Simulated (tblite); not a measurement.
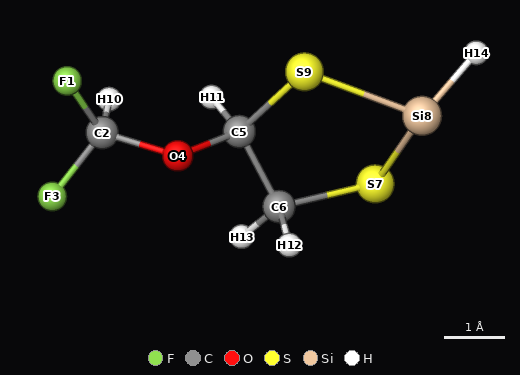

This is the input geometry for a relaxation of C$_{3}$H$_{5}$F$_{2}$OS$_{2}$Si (multiplicity 2). A ball-and-stick model, seen at a tilt.

Theory: GFN2-xTB geometry optimisation, gas phase in tblite.

```xyz
14

F    -2.4144    2.1755   -0.4055
C    -2.1323    0.9066    0.0319
F    -3.2012    0.3517    0.7234
O    -0.9415    0.8364    0.7192
C     0.0370    0.0230    0.1014
C     0.3699   -1.0050    1.1084
S     1.9173   -1.8469    0.6401
Si    3.1141   -0.0327    0.5032
S     1.4252    1.1518   -0.1619
H    -2.0160    0.2838   -0.8710
H    -0.3927   -0.3784   -0.8448
H     0.5066   -0.5426    2.0926
H    -0.4360   -1.7907    1.1112
H     4.1632   -0.1329   -0.4903
```

**Where does the relaxation end?**

F3 moves most after the best rigid fit: 1.93 Å. Largest moves by element: F 1.93 Å, H 1.69 Å, O 0.54 Å, Si 0.36 Å, C 0.34 Å, S 0.32 Å. Among the contacts that change: C5–C6 1.477 → 1.517 Å, F1–C2 1.371 → 1.333 Å, C6–H13 1.126 → 1.089 Å, C5–S9 1.808 → 1.842 Å. Among the angles between lasting bonds that change: O4–C2–H10 106.8° → 114.2°, S7–Si8–S9 92.7° → 99.6°, S9–C5–H11 113.4° → 106.5°. Among other motions, torsion angles change about O4–C5 by about 55°, C2–O4 by about 50°. The energy falls by 14.9 kcal/mol in 144 geometry steps.

Step by step:

| step | E − E(0), kcal/mol |
| --- | --- |
| 0 | 0.00 |
| 1 | -4.15 |
| 2 | -6.86 |
| 3 | -8.13 |
| 4 | -9.32 |
| 5 | -9.82 |
| 6 | -10.22 |
| 7 | -10.51 |
| 8 | -10.74 |
| 9 | -10.86 |
| 10 | -10.92 |
| 17 | -11.14 |
| 24 | -11.23 |
| 31 | -11.39 |
| 38 | -11.81 |
| 45 | -12.38 |
| 52 | -12.78 |
| 59 | -12.95 |
| 66 | -13.06 |
| 73 | -13.23 |
| 81 | -13.40 |
| 88 | -13.48 |
| 95 | -13.52 |
| 102 | -13.58 |
| 109 | -13.69 |
| 116 | -13.88 |
| 123 | -14.62 |
| 130 | -14.79 |
| 137 | -14.91 |
| 144 | -14.95 |

The structure at the end:

```xyz
14

F    -2.9957    1.6808    0.4571
C    -1.9766    1.0835   -0.1614
F    -2.5193    0.2421   -1.0779
O    -1.2631    0.3990    0.7673
C    -0.0726   -0.1784    0.3000
C     0.4783   -1.0288    1.4286
S     2.0220   -1.8373    0.9387
Si    2.9154   -0.0094    0.2062
S     1.1175    1.1349   -0.2035
H    -1.3910    1.8420   -0.7134
H    -0.2607   -0.7879   -0.5942
H     0.6461   -0.4130    2.3128
H    -0.2371   -1.8144    1.6699
H     3.5360   -0.3136   -1.0724
```

The end point in the same view:

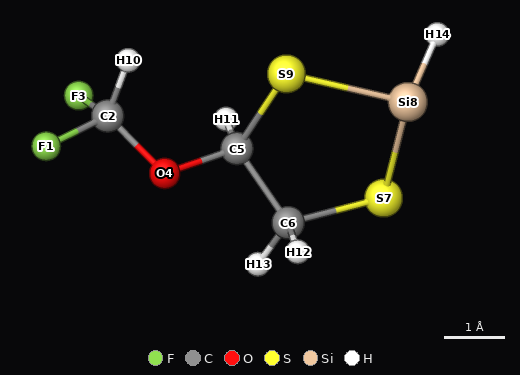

Cost: the GFN2-xTB geometry optimisation behind this (14 atoms in its input) took 1.3 s of wall time on one thread of Arm Neoverse V1, with a peak memory of 0.18 GiB. The host was shared with other jobs, which can slow a run.
